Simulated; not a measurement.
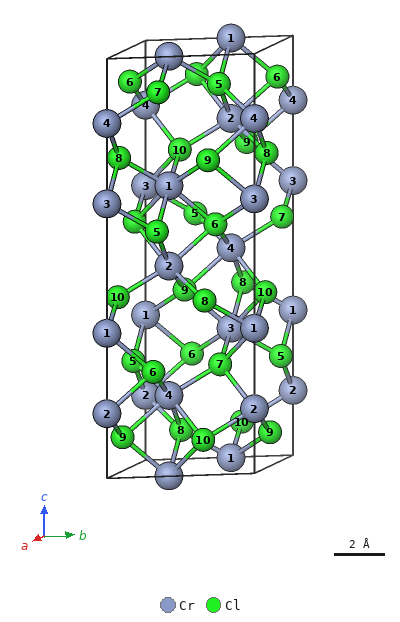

The structure (ball-and-stick view of the cell 3 times as large as that of the calculation, set on its symmetry axes, seen slightly off an axis; atoms are numbered from 1 in the order of the input).

**Density-of-states calculation of Cr2Cl3 (charge +1) (part 1 of 2)**

System: Cr2Cl3 (10 atoms in the cell, total charge +1).
Method: DFT with PBEsol, PAW plane waves, spin-polarised.

The structure is a generated one, with these elements put on the sites of a known structure type; it need not be a known phase. It belongs to a series of runs on one base structure; here: another self-consistent electronic state. Figures and captions count atoms from 1; the log counts them from 0 in places.

Log:
```
Warning: checkpoint.read: basis.xc_grid differs: saved 1, current 2 (points along each axis for each point of the dense box; where the key is left out runs that use forces, runs that use the stress, dielectric runs by a finite field, finite-displacement phonons, runs of phonons.displacement_patterns under a GGA or a meta-GGA, phonons by method: dfpt, dielectric runs by the response, runs on support functions, runs on PAW files under a meta-GGA or a hybrid on one, runs at kind: all_electron or under a hybrid on a GGA, runs under a text's formulas of a gradient, and runs on PAW files that evaluate rPW86 or Becke's exchange or LYP's correlation can take a finer level, which can go by the root key accuracy; a number is taken as typed: the saved number, typed, holds this deck to the state's level, where the deck is accepted there); the SCF iterates at this deck's level from the saved density; a trajectory continued from that state goes on on another energy surface; basis.xc_grid: 1, typed and accepted, keeps it on the saved one
Engine: dft, x86_64-unknown-linux-gnu
Pseudopotentials: kind: paw
Pseudopotential: Cr, paw, valence charge 14, recommended cutoff 420 eV (normal), Cr.paw
Pseudopotential: Cl, paw, valence charge 7, recommended cutoff 420 eV (normal), Cl.paw
Functional definition: PBEsol
  exchange = pbesol_x
  correlation = pbesol_c
Crystal: 10 atoms, lattice volume = 189.314 Å³
Basis set: ecut = 420 eV, 3721 PW (Γ), exchange–correlation on 90×90×90 points (8 copies of the dense FFT grid, shifted against one another)
Bands: 66, of which v1, the nominal top of the filled ones, is band 49 counted from 1 (48 counted from 0)
Symmetry: 1 space group operations
k-points: 36 of 64 (time reversal used)
Non-local potential: Cr, projectors of the file, l = 0: 3, l = 1: 2, l = 2: 3, l = 3: 1
Non-local potential: Cl, projectors of the file, l = 0: 2, l = 1: 2, l = 2: 2
PAW form: soft (Blöchl's): semilocal exchange-correlation on the pseudo side does not see the compensation charge
PAW frozen core: Cr, regenerated for the run's functional, and the local potential with it (the file was generated under x = pbe(κ = 0.804, μ = 0.2195149727645171), c = pbe(β = 0.06672455060314922))
PAW frozen core: Cl, regenerated for the run's functional, and the local potential with it (the file was generated under x = pbe(κ = 0.804, μ = 0.2195149727645171), c = pbe(β = 0.06672455060314922))
PAW one-centre angular grid: Cr, 590 points (default); XC on 64 Gauss nodes
PAW one-centre angular grid: Cl, 110 points (default); XC on 64 Gauss nodes
Initial density: read from a saved state, or passed on in memory by an earlier SCF of this step, an earlier step, the calling program or the single point that the run made first
Starting moments: Σ|m| = 12 μB on 4 of 10 sites; this step starts from the density that it was given
Initial wavefunctions: pseudopotential atomic-orbital guess
Functional: x = pbesol(κ = 0.804, μ = 0.12345679012345678), c = pbesol(β = 0.046)
iter 1 solved again at ethr=2.27e-6 eV; its pass at ethr=3.10e-3 eV (dr2=2.20e-3 eV) is discarded
SCF iter   1: F=—  HF=-19775.714782 eV  |F-HF|=—  |Δ(HF+E_count)|=         —  Δρ=2.64e-3 (↑2.40e-3 ↓2.64e-3)  dr2=1.99e-3  dr2_m=5.30e-3  M=17.000 μB ∫|m|=17.101 μB  β_m=0.30  ethr=2.27e-6  ⟨swp⟩=3.3  Hψ=28653  notcnv=0
preconditioner: auto → Kerker (q_TF=auto, 2.441 Å⁻¹)  [metal: Δε(μ)=0.021 eV  Ē_g=9.563 eV  σ=0.081 eV  W_gap=0.06  n_scr=52 (ndim 8)  ℏωp=21.8 eV  f_vac=0.037  D(μ)=5.50/eV (n_scr^D=34)]
spin=Collinear: Kerker preconditioning applied to the charge; magnetization (m = ρ↑ − ρ↓) channel mixes plain (no charge-response kernel on spin).
SCF iter   2: F=—  HF=-19775.767662 eV  |F-HF|=—  |Δ(HF+E_count)|=   5.29e-2  Δρ=1.86e-3 (↑1.70e-3 ↓1.86e-3)  dr2=9.78e-4  dr2_m=2.61e-3  M=17.000 μB ∫|m|=17.101 μB  β_m=0.30  ethr=2.06e-6  ⟨swp⟩=2.0  Hψ=7337  notcnv=0
SCF iter   3: F=—  HF=-19775.805132 eV  |F-HF|=—  |Δ(HF+E_count)|=   3.75e-2  Δρ=9.14e-4 (↑8.91e-4 ↓9.14e-4)  dr2=8.10e-5  dr2_m=1.37e-3  M=17.000 μB ∫|m|=17.101 μB  β_m=0.30  ethr=1.01e-6  ⟨swp⟩=2.5  Hψ=8696  notcnv=0
SCF iter   4: F=—  HF=-19775.817128 eV  |F-HF|=—  |Δ(HF+E_count)|=   1.20e-2  Δρ=6.41e-4 (↑6.41e-4 ↓6.32e-4)  dr2=8.38e-5  dr2_m=6.84e-4  M=17.000 μB ∫|m|=17.101 μB  β_m=0.30  ethr=8.35e-8  ⟨swp⟩=2.0  Hψ=7525  notcnv=0
SCF iter   5: F=—  HF=-19775.823245 eV  |F-HF|=—  |Δ(HF+E_count)|=   6.12e-3  Δρ=4.45e-4 (↑4.45e-4 ↓4.35e-4)  dr2=9.45e-6  dr2_m=3.34e-4  M=17.000 μB ∫|m|=17.100 μB  β_m=1.00  ethr=8.35e-8  ⟨swp⟩=2.0  Hψ=7123  notcnv=0
SCF iter   6: F=—  HF=-19775.829405 eV  |F-HF|=—  |Δ(HF+E_count)|=   6.16e-3  Δρ=3.75e-5 (↑3.75e-5 ↓2.96e-5)  dr2=6.26e-6  dr2_m=4.12e-7  M=17.000 μB ∫|m|=17.100 μB  β_m=0.30  ethr=9.74e-9  ⟨swp⟩=2.7  Hψ=9400  notcnv=0
SCF iter   7: F=—  HF=-19775.829423 eV  |F-HF|=—  |Δ(HF+E_count)|=   1.83e-5  Δρ=4.00e-5 (↑4.00e-5 ↓1.79e-5)  dr2=5.99e-6  dr2_m=5.51e-7  M=17.000 μB ∫|m|=17.100 μB  β_m=0.30  ethr=6.46e-9  ⟨swp⟩=2.0  Hψ=6672  notcnv=0
Mixer restart at iter 7: flushing history
spin-set hold released at iteration 7 (site moments contracting): the magnetisation degrees of freedom join the quasi-Newton model from the next iteration; the mixer history was flushed
SCF iter   8: F=—  HF=-19775.829425 eV  |F-HF|=—  |Δ(HF+E_count)|=   2.19e-6  Δρ=5.40e-5 (↑5.40e-5 ↓1.37e-5)  dr2=8.20e-6  dr2_m=1.33e-6  M=17.000 μB ∫|m|=17.100 μB  β_m=0.24  ethr=6.18e-9  ⟨swp⟩=1.5  Hψ=5206  notcnv=0
SCF iter   9: F=—  HF=-19775.829425 eV  |F-HF|=—  |Δ(HF+E_count)|=   3.47e-8  Δρ=1.46e-5 (↑1.46e-5 ↓1.30e-5)  dr2=1.27e-6  dr2_m=7.35e-8  M=17.000 μB ∫|m|=17.100 μB  β_m=0.48  ethr=6.18e-9  ⟨swp⟩=1.0  Hψ=4752  notcnv=0
SCF iter  10: F=—  HF=-19775.829427 eV  |F-HF|=—  |Δ(HF+E_count)|=   2.27e-6  Δρ=1.16e-5 (↑1.16e-5 ↓3.37e-6)  dr2=4.61e-7  dr2_m=5.39e-8  M=17.000 μB ∫|m|=17.100 μB  β_m=0.46  ethr=1.31e-9  ⟨swp⟩=2.0  Hψ=6964  notcnv=0
SCF iter  11: F=—  HF=-19775.829427 eV  |F-HF|=—  |Δ(HF+E_count)|=   4.46e-8  Δρ=1.47e-5 (↑1.47e-5 ↓2.68e-6)  dr2=6.63e-7  dr2_m=8.54e-8  M=17.000 μB ∫|m|=17.100 μB  β_m=0.35  ethr=4.76e-10  ⟨swp⟩=1.5  Hψ=5334  notcnv=0
SCF iter  12: F=-19775.829427 eV  HF=-19775.829427 eV  |F-HF|=2.30e-8  |Δ(HF+E_count)|=   1.53e-8  Δρ=5.21e-6 (↑5.21e-6 ↓2.05e-6)  dr2=9.51e-8  dr2_m=1.06e-8  M=17.000 μB ∫|m|=17.100 μB  ethr=1.03e-10  ⟨swp⟩=6.1  Hψ=24290  notcnv=0
SCF 1 converged in 12 iterations: F = -19775.829427 eV  dr2 = 9.51e-8
  greatest PAW one-centre occupation: 1.000 electrons in one spin orbital (limit 2), on the Cr atom at site 1 (counted from 0), in its partial waves of l = 0
```

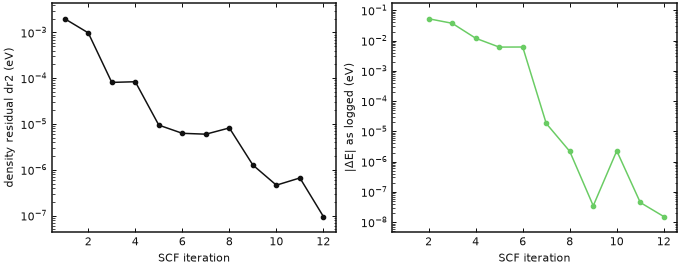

Convergence of the self-consistent field: density residual dr2 and size of the energy change against the SCF iteration. The residual falls almost steadily, with no more than small rises.

```
SCF converged after 12 iterations
Magnetization: 16.9999 μB (56.9999 up, 40.0001 down)
Absolute magnetization: 17.0980 μB (∫|ρ↑−ρ↓|, with the PAW one-centre terms)
Spin contamination: 0.0891 ħ² per cell (⟨S²⟩ above its minimum at these occupations)
Per-site moments (μB) at R_I (Å): [(3.570557977450956, 1.008869351634575), (3.570628533100151, 1.0088693516345746), (3.570595286789891, 1.0088693516345753), (3.570539357755133, 1.0088693516345746), (0.032687026490566914, 1.0088699430846866), (0.03268669814455262, 1.0088693516345753), (0.03268649724180003, 1.0088693516345746), (0.0326871517322154, 1.0088699430846868), (0.032686816531098194, 1.008869351634575), (0.03268661689564514, 1.0088693516345746)]
Free energy (F): -19775.829427 eV
Harris-Foulkes:  -19775.829427 eV  (|F-HF|=2.30e-8)
Internal energy: -19775.707825 eV  (E = F + TS)
E sigma→0 (E₀):  -19775.768626 eV
Entropy (-TS):   -0.121602 eV (-12.160 meV/atom)
Fermi energy:    9.155035 eV
--- Per-component energies (eV) ---
  E_band       = -1130.648605
  E_kinetic    = 2326.077237
  E_local      = -9192.921850  (includes V_loc(G=0)·N_el)
  E_nonlocal   = 525.501348
  E_hartree    = 3798.567090
  E_xc         = -1172.177772
  E_vxc        = -1414.856224  (∫ρ·V_xc dr)
  E_paw        = -8542.843530  (= ΣΔE_a)
  E_vpaw       = -971.591864  (= ΣTr[D̂ρ^β])
  E_aug_tail   = 0.001927  (compensation charges beyond the density's cutoff)
  E_ewald      = -7519.022866
  E_core_change = 1.110591  (= ΣΔE_core)
  E_smearing   = -0.121602  (= −TS)
  E_closure    = -0.000000  (closes the sum)
  E_deformation_potential = 13.915719  (in the stress; not in F)
  Σ components = -19775.829427   (vs F -19775.829427, Δ=0.00e0)
--- Forces (eV/Å), atoms counted from 1 ---
  atom   1  Cr     0.00001124     0.00000345    -0.22340353
  atom   2  Cr    -0.00000256     0.00001025     0.22335125
  atom   3  Cr    -0.00001131    -0.00000342     0.22336510
  atom   4  Cr     0.00000253    -0.00001032    -0.22340509
  atom   5  Cl    -0.00972583     0.00003381     0.00001599
  atom   6  Cl     0.00483800    -0.00843770     0.00001162
  atom   7  Cl     0.00488641     0.00840754     0.00001723
  atom   8  Cl     0.00978125     0.00003511     0.00000226
  atom   9  Cl    -0.00492539     0.00845125     0.00000669
  atom  10  Cl    -0.00485445    -0.00849005     0.00000099
  max |Σ_I F_I| component: 3.75e-5 eV/Å
--- Stress (GPa, compression-positive) ---
        3.409362       0.000039       0.000023
        0.000038       3.409414      -0.000019
        0.000022      -0.000018       2.987086
  P = ⅓ Tr σ = 3.2686 GPa (32.686 kbar)
--- Band table (eV; the first three rows and the last of 72) ---
  k-point 0 ↑: bands = ["-63.5993", "-63.5983", "-63.5979", "-63.5970", "-35.1343", "-35.1343", "-35.1320", "-35.1320", "-35.1241", "-35.1241", "-35.1235", "-35.1235", "-35.1128", "-35.1095", "-35.0912", "-35.0900", "-8.8341", "-7.9070", "-7.8280", "-7.8280", "-7.8080", "-7.8080", "0.9995", "1.6236", "1.9672", "1.9672", "2.3341", "2.3341", "2.6125", "3.2249", "3.2314", "3.2314", "3.3181", "3.3181", "3.3416", "4.3882", "4.3882", "4.9584", "4.9584", "5.0072", "7.0068", "7.2415", "7.2415", "7.4234", "7.4234", "7.4954", "7.4954", "7.5498", "7.9747", "7.9747", "8.0001", "8.2439", "8.5368", "8.5368", "8.5532", "8.5532", "9.5742", "9.5742", "9.7577", "9.7577", "10.5553", "12.2570", "12.8219", "13.8046", "13.8046", "14.7759"]
  k-point 1 ↑: bands = ["-63.5992", "-63.5985", "-63.5977", "-63.5971", "-35.1341", "-35.1341", "-35.1325", "-35.1325", "-35.1238", "-35.1238", "-35.1234", "-35.1234", "-35.1120", "-35.1095", "-35.0914", "-35.0905", "-8.7158", "-8.0640", "-7.8258", "-7.8258", "-7.8116", "-7.8116", "1.4087", "1.6765", "2.0458", "2.0458", "2.2663", "2.4354", "2.4354", "3.0617", "3.0617", "3.4156", "3.4156", "3.4198", "3.4289", "4.2704", "4.2704", "4.3255", "4.8171", "4.8171", "7.2742", "7.3653", "7.3653", "7.4418", "7.4418", "7.5170", "7.5170", "7.5741", "7.8898", "7.9586", "7.9586", "8.0882", "8.5821", "8.5821", "8.6928", "8.6928", "9.3644", "9.3644", "9.5691", "9.5691", "11.3167", "12.5020", "12.7193", "14.0947", "14.0947", "14.2404"]
```

Cost: the run behind this (10 atoms in its input) took 2.4 min of wall time on 2 threads of Intel Xeon Platinum 8488C (Sapphire Rapids). The command was `dft run input.yaml --threads 2 --pin off --max-ram 5120MiB --backend cpu --events-out ev --progress --plain --runs-dir out`. The host was shared with other jobs. The program was a development build.
